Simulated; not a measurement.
# InSe/InSe (GaSe type multilayer): band gap by G0W0 on PBEsol, part 2 of 2

Aim: the quasiparticle gap of InSe/InSe (GaSe type multilayer), starting from PBEsol.

PBEsol, then G0W0 on it, plane waves, PAW. Known limits of the many-body steps: not at the basis limit; coarse mesh for a sheet; no spin-orbit coupling.

So far: Set-up; Relaxing the structure.

## Step 3: Bands along the symmetry lines

Levels along a band path, at the cheap level, show where the edges lie and whether the meshes to come will hold them.

This step: DFT, PBEsol, plane waves, PAW.

The cell differs from the one that the last finished run ended in (c 54.800 → 50.300 Å).

input.yaml reads:

```yaml
crystal:
  lattice:
    - [3.9535541565, 0.0, 0.0]
    - [-1.9767770782, 3.4238783348, 0.0]
    - [0.0, 0.0, 50.3]
  atoms:
    - { symbol: In, position: [0.3333333333, 0.6666666667, 0.4460873894] }
    - { symbol: In, position: [0.3333333333, 0.6666666667, 0.3913623869] }
    - { symbol: Se, position: [0.6666666667, 0.3333333333, 0.4718284051] }
    - { symbol: Se, position: [0.6666666667, 0.3333333333, 0.3655531428] }
    - { symbol: In, position: [0.6666666667, 0.3333333333, 0.6086376131] }
    - { symbol: In, position: [0.6666666667, 0.3333333333, 0.5539126106] }
    - { symbol: Se, position: [0.3333333333, 0.6666666667, 0.6344468572] }
    - { symbol: Se, position: [0.3333333333, 0.6666666667, 0.5281715949] }
  periodic: [true, true, false]
kpoints:
  mp_grid: { grid: [6, 6, 1] }
  band_path:
    path:
      - [0, 0, 0]
      - [0.5, 0, 0]
      - [0.3333333333333, 0.3333333333333, 0]
      - [0, 0, 0]
    npoints: 10
hamiltonian:
  xc: pbesol
scf:
  occupations: { method: fermi_dirac, width: 0.02 }
  n_extra_bands: 6
output:
  eigenvalues: true
  forces: true
  stress: true
  write_density: true
  write_potential: true
  elf: true
  volumetric_format: npy
```

The run is started by

```bash
dft run input.yaml --threads 3 --pin off --max-ram 92160MiB --backend cuda --events-out ev --progress --plain --runs-dir out --devices 1 --max-vram 13GiB
```

Numbers of over 12 decimals in the logs are rounded to 6 here.

What it wrote:

```text
[...]
GPUs: using 1 of 1 available (devices: 1).
[...]
GPU FFT provider: cuFFT
GPU libraries: cuBLAS 13.8.2, cuFFT 12.4.0, cuSOLVER 12.3.4
Crystal: 8 atoms, lattice volume = 680.885 Å³
Basis set: ecut = 420 eV, 13465 PW (Γ), exchange–correlation on 54×54×720 points (8 copies of the dense FFT grid, shifted against one another)
Bands: 64, of which v1, the nominal top of the filled ones, is band 58 counted from 1 (57 counted from 0)
Symmetry: 12 space group operations
[...]
k-points: 7 of 36
[...]
GPU buffer pool allocated for 262440 grid points (all kernels)
[...]
SCF iter   1: F=—  HF=-43802.251578 eV  |F-HF|=—  |Δ(HF+E_count)|=         —  Δρ=2.65e-3  dr2=1.91e-1  ethr=1.77e-3  ⟨swp⟩=10.3  Hψ=2301  notcnv=0
[...]
SCF iter   9: F=-43802.217662 eV  HF=-43802.217662 eV  |F-HF|=1.30e-8  |Δ(HF+E_count)|=   1.64e-8  Δρ=1.99e-6  dr2=3.19e-8  ethr=8.62e-11  ⟨swp⟩=22.4  Hψ=4659  notcnv=0
SCF 1 converged in 9 iterations: F = -43802.217662 eV  dr2 = 3.19e-8
[...]
NSCF: frozen V_eff on 31 k-points
WARN: The output density's exchange-correlation potential varies sharply where the density is thin. Do not read a vacuum level from v_tot or v_xc, or from such a field of the output density. On a cell that repeats whose density bears no net charge and no dipole along the vacuum's axis use v_es (v_loc + v_h of the components); under efield.dipole_correction with no amplitude use v_es + v_field, which holds any externa [...]
SCF converged after 9 iterations
Free energy (F): -43802.217662 eV
[...]
Internal energy: -43802.217662 eV  (E = F + TS)
E sigma→0 (E₀):  -43802.217662 eV
Fermi energy:    -5.049738 eV
[...]
--- Forces (eV/Å), atoms counted from 1 ---
  atom   1  In     0.00000000     0.00000000    -0.02740848
  atom   2  In    -0.00000000     0.00000000    -0.05123886
  atom   3  Se     0.00000000     0.00000000    -0.00620827
  atom   4  Se     0.00000000    -0.00000000    -0.06251565
  atom   5  In     0.00000000    -0.00000000     0.05123886
  atom   6  In     0.00000000    -0.00000000     0.02740848
  atom   7  Se     0.00000000     0.00000000     0.06251565
  atom   8  Se    -0.00000000     0.00000000     0.00620827
  max |Σ_I F_I| component: 3.38e-17 eV/Å
--- 2D stress c σ (N/m, compression-positive) ---
        2.413515      -0.000000       0.000000
       -0.000000       2.413515       0.000000
        0.000000       0.000000       0.000000
  P = ½ c Tr σ = 2.4135 N/m
--- Band table (eV; the first three rows and the last of 7) ---
  k-point 0: bands = [... 54 lower, -6.3326, -6.2537, -6.2537, -5.7351, -4.4542, -3.6807, -3.0232, -2.9686, ... 2 higher]
  k-point 1: bands = [... 54 lower, -6.6426, -6.5239, -6.2133, -5.6814, -3.3680, -3.0915, -2.5098, -2.2984, ... 2 higher]
  k-point 2: bands = [... 54 lower, -7.1606, -7.0069, -6.4644, -6.3232, -3.7352, -3.4262, -3.2965, -3.0898, ... 2 higher]
  k-point 6: bands = [... 54 lower, -7.4910, -7.4910, -6.9500, -6.9500, -3.7855, -3.3944, -2.7683, -2.7683, ... 2 higher]
```

Elapsed: 9.1 s, on 1 × NVIDIA H100 80GB HBM3 (shared by 6 runs) with 3 threads of AMD EPYC 7R13 (Zen 3), shared host; peak memory 1.3 GiB; 16 s of CPU time.

This step gave:

```
filled bands                    : 58
gap                             : 1.181 eV
valence top at                  : k = (0.067, 0.067, 0.000)
conduction bottom at            : Γ
least direct gap                : 1.281 eV
cell height                     : 50.3 Å
thickness between outer atoms   : 13.53 Å
ionisation potential (top face) : 5.636 eV
electron affinity (top face)    : 4.454 eV
```

The gap is indirect, with the least direct gap 0.10 eV higher.

The electronic bands at the labelled points (eV, zero at the top of the highest nominally filled band):

| point | band 55 | band 56 | band 57 | band 58 | band 59 | band 60 | band 61 | band 62 |
| --- | --- | --- | --- | --- | --- | --- | --- | --- |
| Γ | -0.70 | -0.62 | -0.62 | -0.10 | 1.18 | 1.95 | 2.61 | 2.67 |
| M | -1.75 | -1.59 | -1.59 | -1.18 | 1.68 | 1.74 | 2.14 | 2.30 |
| K | -1.86 | -1.86 | -1.31 | -1.31 | 1.85 | 2.24 | 2.87 | 2.87 |
| Γ | -0.70 | -0.62 | -0.62 | -0.10 | 1.18 | 1.95 | 2.61 | 2.67 |

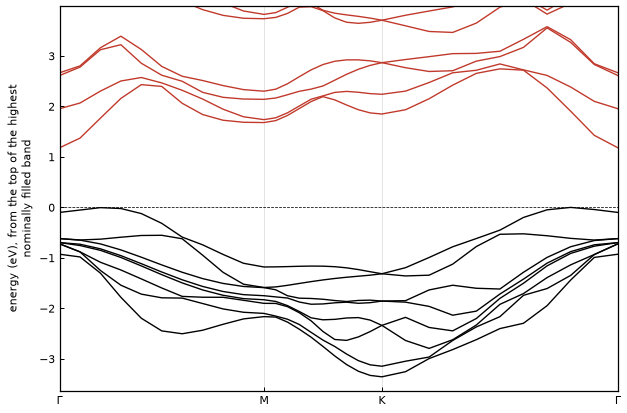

Electronic bands along the path; lines of filled and empty bands in two colours.

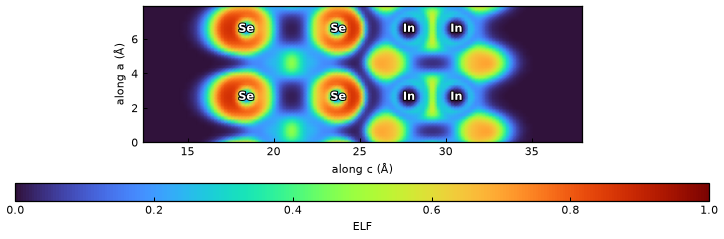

ELF in the ca plane at fractional y = 0.333, with atoms of Se and In within 0.2 Å of it. It is the smooth field of the valence electrons, not physical close to the nuclei. The far vacuum is left out of the map.

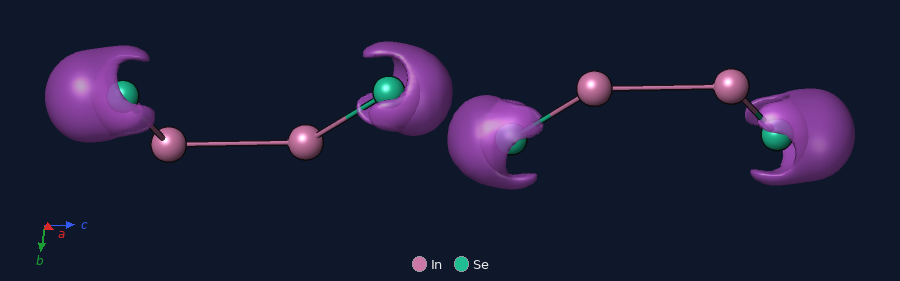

Surface of ELF = 0.79.

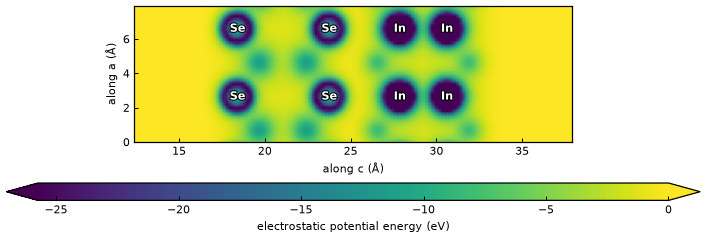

Electrostatic potential energy in the ca plane at fractional y = 0.333, with atoms of Se and In within 0.2 Å of it. With pseudopotentials it is smooth inside the atoms' cores, unlike the true potential. The far vacuum is left out of the map.

## Step 4: G0W0 on the 6×6×1 mesh

G0W0 replaces the xc potential by the self-energy, built once from these orbitals. Only a window of levels is corrected, while the sums run over the empty bands that the input names.

This step: G0W0 on PBEsol, plane waves, PAW.

input.yaml, the sections that differ from step 3:

```yaml
kpoints:
  mp_grid: { grid: [6, 6, 1] }
scf:
  occupations: { method: fixed }
  convergence: { dr2_threshold: 1.0e-10 }
gw:
  n_empty_bands: 905
  ecut_chi: 70.0
  qp_bands: [v2, c2]
  qp_kpoints: band_edges
  screening: { model: contour_deformation }
# crystal, hamiltonian: as in step 3
# output: removed
```

What it wrote:

```text
GPUs: using 1 of 1 available (devices: 1).
[...]
GPU FFT provider: cuFFT
GPU libraries: cuBLAS 13.8.2, cuFFT 12.4.0, cuSOLVER 12.3.4
Crystal: 8 atoms, lattice volume = 680.885 Å³
Basis set: ecut = 420 eV, 13465 PW (Γ)
Bands: 70, of which v1, the nominal top of the filled ones, is band 58 counted from 1 (57 counted from 0)
Symmetry: 12 space group operations
[...]
k-points: 7 of 36
[...]
GPU buffer pool allocated for 262440 grid points (all kernels)
[...]
SCF iter   1: F=—  HF=-43802.249975 eV  |F-HF|=—  |Δ(HF+E_count)|=         —  Δρ=2.62e-3  dr2=1.85e-1  ethr=1.77e-3  ⟨swp⟩=6.7  Hψ=1808  notcnv=0  defer=68
[...]
SCF iter  12: F=-43802.217752 eV  HF=-43802.217752 eV  |F-HF|=3.35e-10  |Δ(HF+E_count)|=  4.22e-10  Δρ=5.03e-8  dr2=9.16e-11  ethr=1.00e-12  ⟨swp⟩=19.6  Hψ=3529  notcnv=0
SCF 1 converged in 12 iterations: F = -43802.217752 eV  dr2 = 9.16e-11
[...]
the band table was solved once the SCF had ended and its energy, with any forces and stress, was formed, with the checks that follow a solve (2375 applications of the Hamiltonian). They found nothing against the state; the energy, forces and stress were not computed again (output.eigenvalues in the input reference)
[...]
G₀W₀ screening: q 1/7
[... further progress lines ...]
SCF converged after 12 iterations
Free energy (F): -43802.217752 eV
[...]
Internal energy: -43802.217752 eV  (E = F + TS)
E sigma→0 (E₀):  -43802.217752 eV
Fermi energy:    -5.681331 eV
[...]
--- Band table (eV; the first three rows and the last of 7) ---
  k-point 0: bands = [... 54 lower, -6.3325, -6.2537, -6.2537, -5.7350, -4.4541, -3.6807, -3.0232, -2.9685, ... 8 higher]
  k-point 1: bands = [... 54 lower, -6.6426, -6.5239, -6.2132, -5.6813, -3.3679, -3.0915, -2.5097, -2.2983, ... 8 higher]
  k-point 2: bands = [... 54 lower, -7.1606, -7.0069, -6.4644, -6.3232, -3.7352, -3.4262, -3.2964, -3.0897, ... 8 higher]
  k-point 6: bands = [... 54 lower, -7.4910, -7.4910, -6.9499, -6.9499, -3.7854, -3.3944, -2.7683, -2.7683, ... 8 higher]
  ° read free of the cell's end (the report's vacuum.weakly_bound_levels)
--- G₀W₀: contour deformation, 7 samples at zero and on the imaginary axis and 2 off it, 36 q-points, 905 empty bands' worth ---
  eigenvalues of the whole cell's RPA ε∞ on this k-mesh (on a slab, of 1 + 4πα/V) = 1.2833, 3.4730, 3.4730; static W/v taken at q = 0 is 0.425552
  gw.qp_kpoints: band_edges: 6 of 7 stored k-points solved, in 1 pass; an edge of the gap read off the rows below is read off those points alone
    valence top: of the k-points left out ik 5 came nearest to being solved in a further pass, in band 58 (counted from 1, as in the quasiparticle table): it holds the edge there only if its correction is more favourable than any solved in that band by at least 0.864 eV; those differ by 0.149 eV
    conduction bottom: of the k-points left out ik 5 came nearest to being solved in a further pass, in band 59 (counted from 1, as in the quasiparticle table): it holds the edge there only if its correction is more favourable than any solved in that band by at least 0.893 eV; those differ by 0.353 eV
    ik  band        ε_KS         Σx   Σc(E_QP)       V_xc       Z   E_QP_lin       E_QP  E_QP is
     0    57     -6.2537   -18.1507     1.7248   -15.9998  0.7497    -6.6837    -6.6797  root
     0    58     -5.7350   -15.3504     1.0159   -13.9674  0.7541    -6.1047    -6.1021  root
     0    59     -4.4541   -10.4050    -2.9273   -13.8366  0.7783    -3.9458    -3.9498  root
     0    60     -3.6807   -10.3648    -3.0976   -14.0539  0.7679    -3.0860    -3.0892  root
     1    57     -6.2132   -15.6804     1.4157   -13.7625  0.7464    -6.7234    -6.7155  root
     1    58     -5.6813   -16.2157     1.2210   -14.5752  0.7538    -6.1044    -6.1008  root
     1    59     -3.3679   -10.8830    -3.2558   -14.7651  0.7670    -2.7332    -2.7417  root
     1    60     -3.0915   -10.6707    -3.3950   -14.7178  0.7622    -2.4276    -2.4393  root
     2    57     -6.4644   -15.6293     1.3743   -13.7617  0.7479    -6.9641    -6.9577  root
     2    58     -6.3232   -15.7613     1.3480   -13.9235  0.7494    -6.8190    -6.8130  root
     2    59     -3.7352    -7.4084    -3.3218   -11.1459  0.7816    -3.3161    -3.3194  root
     2    60     -3.4262    -9.7964    -3.4229   -13.8192  0.7704    -2.8183    -2.8263  root
     3    57     -7.2223   -17.5398     2.0042   -15.0318  0.7394    -7.7332    -7.7260  root
     3    58     -6.8157   -15.1227     1.3534   -13.2579  0.7493    -7.3338    -7.3270  root
     3    59     -3.9548    -8.0928    -3.1170   -11.5970  0.7779    -3.5648    -3.5676  root
     3    60     -3.8967    -9.4792    -3.3387   -13.3694  0.7785    -3.3396    -3.3452  root
     4    57     -6.1680   -15.8577     1.3513   -14.0201  0.7495    -6.6601    -6.6543  root
     4    58     -6.0862   -16.2030     1.3655   -14.3717  0.7503    -6.5568    -6.5518  root
     4    59     -2.8912   -10.6713    -3.5726   -14.9189  0.7608    -2.2037    -2.2161  root
     4    60     -2.7935    -8.5211    -3.5404   -12.5857  0.7669    -2.2624    -2.2693  root
     6    57     -6.9499   -15.6345     1.4922   -13.6259  0.7473    -7.4729    -7.4662  root
     6    58     -6.9499   -15.6345     1.4922   -13.6259  0.7473    -7.4729    -7.4662  root
     6    59     -3.7854    -6.8975    -3.1697   -10.3896  0.7799    -3.4610    -3.4630  root
     6    60     -3.3944    -7.3724    -3.2376   -10.9713  0.7721    -3.0299    -3.0331  root
```

The job ended after 1.7 min (1 × NVIDIA H100 80GB HBM3 (shared by 6 runs) with 3 threads; peak memory 4 GiB; 2.9 min of CPU time).

Numbers from this step:

| Quantity | Value |
| --- | --- |
| bands summed | 963 |
| plane waves in the screening matrix | 939 |
| q-points in the mesh | 36 |
| G0W0 gap on the mesh | 2.151 eV |
| k of the valence top | 0, 0.1667, 0 |
| k of the conduction bottom | 0, 0, 0 |
| starting gap on the mesh | 1.227 eV |
| Z at the valence top | 0.7538 |
| Z at the conduction bottom | 0.7783 |
| least direct G0W0 gap on the computed points | 2.152 eV |

The gap on the mesh goes from 1.23 eV to 2.15 eV, a correction of +0.92 eV. Between the two edge states, bare exchange in place of the xc potential would open the gap by 5.07 eV, and correlation takes back 4.15 eV. The start differs from the 1.18 eV found before because this mesh misses an edge.

Limits: finite bands, cutoff and mesh; coarse mesh for a sheet; no spin-orbit coupling. v1 is the top filled band, c1 the lowest empty one. Levels before and after the correction, in eV, zero at the valence-band top of each column:

|  | conduction bottom | valence top |
| --- | --- | --- |
| Kohn-Sham | 1.23 | 0.00 |
| G0W0 | 2.15 | 0.00 |

|  | level | occupation | energy (eV) |
| --- | --- | --- | --- |
| Kohn-Sham | Γ v2 | 2 | -0.572 |
| Kohn-Sham | Γ v1 | 2 | -0.054 |
| Kohn-Sham | Γ c1 | 0 | 1.227 |
| Kohn-Sham | Γ c2 | 0 | 2.001 |
| Kohn-Sham | (0 0.167 0) v2 | 2 | -0.532 |
| Kohn-Sham | (0 0.167 0) v1 | 2 | 0.000 |
| Kohn-Sham | (0 0.167 0) c1 | 0 | 2.313 |
| Kohn-Sham | (0 0.167 0) c2 | 0 | 2.590 |
| G0W0 | Γ v2 | 2 | -0.579 |
| G0W0 | Γ v1 | 2 | -0.001 |
| G0W0 | Γ c1 | 0 | 2.151 |
| G0W0 | Γ c2 | 0 | 3.012 |
| G0W0 | (0 0.167 0) v2 | 2 | -0.615 |
| G0W0 | (0 0.167 0) v1 | 2 | 0.000 |
| G0W0 | (0 0.167 0) c1 | 0 | 3.359 |
| G0W0 | (0 0.167 0) c2 | 0 | 3.662 |

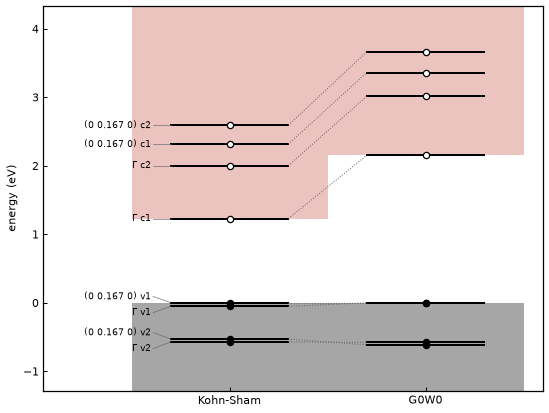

Levels before and after the correction. Shaded: valence and conduction bands. Filled marks are occupied levels, open marks empty ones.

How the two edges are built up, in eV (the quasiparticle level is the starting level plus Σx plus Σc less Vxc):

| run | edge | start | Σx | Σc | Vxc | Z | QP |
| --- | --- | --- | --- | --- | --- | --- | --- |
| G0W0 | valence top | -5.68 | -16.22 | 1.22 | -14.58 | 0.75 | -6.10 |
| G0W0 | conduction bottom | -4.45 | -10.40 | -2.93 | -13.84 | 0.78 | -3.95 |

The mesh misses an edge: the PBEsol gap is 1.23 eV on it and 1.18 eV over path and its own mesh together. Taking the shift of +0.92 eV as rigid gives 2.11 eV for the zone.

## Step 5: What spin-orbit coupling does to the gap

The many-body steps leave out spin-orbit coupling, so its effect is taken from a two-component run, with twice the bands.

This step: DFT, PBEsol with spin-orbit coupling, plane waves, PAW.

input.yaml, the sections that differ from step 4:

```yaml
kpoints:
  mp_grid: { grid: [6, 6, 1] }
  band_path:
    path:
      - [0.0, 0.0, 0.0]
      - [0.5, 0.0, 0.0]
      - [0.3333333333, 0.3333333333, 0.0]
      - [0.0666666667, 0.0666666667, 0.0]
    npoints: 1
scf:
  occupations: { method: fermi_dirac, width: 0.02 }
  n_extra_bands: 12
magnetization:
  noncollinear: true
  spin_orbit: true
output:
  eigenvalues: true
  forces: true
  stress: true
# crystal, hamiltonian: as in step 4
# gw: removed
```

What it wrote:

```text
[...]
GPUs: using 1 of 1 available (devices: 1).
[...]
non-collinear run that drives no moment, with spin-orbit: no starting moment large enough to seed its density (crystal.atoms[].spin), no starting occupations that ask for one, no magnetisation constraint and no magnetic field, so the semilocal B_xc is pinned to zero
[...]
GPU FFT provider: cuFFT
GPU libraries: cuBLAS 13.8.2, cuFFT 12.4.0, cuSOLVER 12.3.4
Crystal: 8 atoms, lattice volume = 680.885 Å³
Basis set: ecut = 420 eV, 13465 PW (Γ), exchange–correlation on 54×54×720 points (8 copies of the dense FFT grid, shifted against one another)
Bands: 128, of which v1, the nominal top of the filled ones, is band 116 counted from 1 (115 counted from 0)
Symmetry: 12 space group operations + 12 with time reversal
[...]
k-points: 7 of 36
Projection manifold: j_resolved (fully-relativistic pseudo-atomic orbitals)
[...]
GPU buffer pool allocated for 262440 grid points (all kernels)
[...]
SCF iter   1: F=—  HF=-43811.299320 eV  |F-HF|=—  |Δ(HF+E_count)|=         —  Δρ=1.70e-2  dr2=3.44e0  dr2_m=0.00e0 (ungated)  ethr=2.98e-3  |M|=0.00e0 ∫|m|=0.00e0 μB  |m|>n=0.0e0 m-floor=0.0e0 τ_xc=0.0e0  β_m=0.30  ⟨swp⟩=1.0  Hψ=3183  notcnv=0
[...]
spin=Noncollinear: Resta preconditioning applied to the charge; magnetization (m_x, m_y, m_z) channels mix plain (no charge-response kernel on spin).
[...]
site 3: m = (+0.0000, +0.0000, +0.0000) μB, |m| = 0.0000 μB  (R = 1.08 Å)
  site 4: m = (+0.0000, +0.0000, +0.0000) μB, |m| = 0.0000 μB  (R = 1.08 Å)
  site 5: m = (+0.0000, +0.0000, +0.0000) μB, |m| = 0.0000 μB  (R = 1.08 Å)
  site 6: m = (+0.0000, +0.0000, +0.0000) μB, |m| = 0.0000 μB  (R = 1.08 Å)
  site 7: m = (+0.0000, +0.0000, +0.0000) μB, |m| = 0.0000 μB  (R = 1.08 Å)
Free energy (F): -43810.362971 eV
[...]
Internal energy: -43810.362971 eV  (E = F + TS)
E sigma→0 (E₀):  -43810.362971 eV
Fermi energy:    -5.033168 eV
[...]
--- Forces (eV/Å), atoms counted from 1 ---
  atom   1  In    -0.00000000     0.00000000    -0.03296018
  atom   2  In    -0.00000000     0.00000000    -0.04549792
  atom   3  Se     0.00000000    -0.00000000    -0.01063281
  atom   4  Se     0.00000000    -0.00000000    -0.05829538
  atom   5  In     0.00000000     0.00000000     0.04549792
  atom   6  In     0.00000000    -0.00000000     0.03296018
  atom   7  Se    -0.00000000     0.00000000     0.05829538
  atom   8  Se    -0.00000000     0.00000000     0.01063281
  max |Σ_I F_I| component: 1.62e-17 eV/Å
--- 2D stress c σ (N/m, compression-positive) ---
        2.356327      -0.000000       0.000000
       -0.000000       2.356327       0.000000
        0.000000       0.000000       0.000000
  P = ½ c Tr σ = 2.3563 N/m
--- Band table (eV; the first three rows and the last of 7) ---
  k-point 0: bands = [... 112 lower, -6.1032, -6.1032, -5.6831, -5.6831, -4.4443, -4.4443, -3.6742, -3.6742, ... 8 higher]
  k-point 1: bands = [... 112 lower, -6.1769, -6.1769, -5.6588, -5.6588, -3.3590, -3.3590, -3.0859, -3.0859, ... 8 higher]
  k-point 2: bands = [... 112 lower, -6.4392, -6.4392, -6.3069, -6.3069, -3.7329, -3.7329, -3.4228, -3.4228, ... 8 higher]
  k-point 6: bands = [... 112 lower, -6.9952, -6.9952, -6.9036, -6.9036, -3.7792, -3.7792, -3.3871, -3.3871, ... 8 higher]
[key lines of the parts left out:]
SCF converged after 11 iterations
Magnetization: |M| = 0.0000 μB,  M = (+0.0000, +0.0000, +0.0000) μB
```

The job ended after 15 s (1 × NVIDIA H100 80GB HBM3 (shared by 6 runs) with 3 threads; peak memory 1.4 GiB).

Numbers from this step:

```
gap                             : 1.164 eV
valence top at                  : k = (0.067, 0.067, 0.000)
conduction bottom at            : Γ
least direct gap                : 1.239 eV
cell height                     : 50.3 Å
thickness between outer atoms   : 13.53 Å
ionisation potential (top face) : 5.608 eV
electron affinity (top face)    : 4.444 eV
```

The gap stands −0.02 eV against PBEsol.

With spin-orbit coupling the PBEsol gap goes from 1.181 eV to 1.164 eV, a change of −0.017 eV, read at the same corners and edge points and on the mesh. Added to the G0W0 gap, 2.105 eV (2.151 eV on the mesh, less 0.046 eV for edges off it), it gives 2.088 eV.

## Step 6: Results

```
PBEsol gap                           : 1.18 eV, indirect
G0W0 gap on the mesh                 : 2.15 eV, from k = (0.000, 0.167, 0.000) to k = Γ
G0W0 gap over the zone (rigid shift) : 2.11 eV
with the spin-orbit change           : 2.09 eV
GW settings                          : 6×6×1 mesh, 905 empty bands, screening to 70 eV
known limits                         : not at the basis limit; coarse mesh for a sheet
```

What this shows: G0W0 changes the gap by +0.92 eV, from 1.23 eV to 2.15 eV on the mesh: the valence edge shifts by −0.42 eV and the conduction edge by +0.50 eV on the run's own scale; in a sheet such absolute shifts are far from their band limit. Z is 0.75 and 0.78 at the edges, as usual for well-defined quasiparticles. The GW step took 1.7 min, about 11 times the 9.1 s of the PBEsol step. Bands and cutoff are finite, so the gap is not at the basis limit. The miss can reach some tenths of an eV and take either sign; the mesh is an error of its own. The mesh in the plane is coarse for a sheet; gap and any exciton binding can still move on denser ones.

[Paths, hosts, dates, memory and timing lines, banners, echoed tables and standing remarks are left out of the program output.]

[Logs are printed without paths, hosts, clocks, repeated set-up lines and the standing remarks that a program may print on its own settings, such as how far it seeks lower states.]

[Runs of the session that timed out or met a known fault of the program may be left out.]

[Cells called generated may have been cut or substituted from an entry of the Crystallography Open Database or the Materials Project.]

[Hosts, paths, dates, database ids (printed as entryN), source tags and the programs' standing remarks are cut or masked in the printed files.]
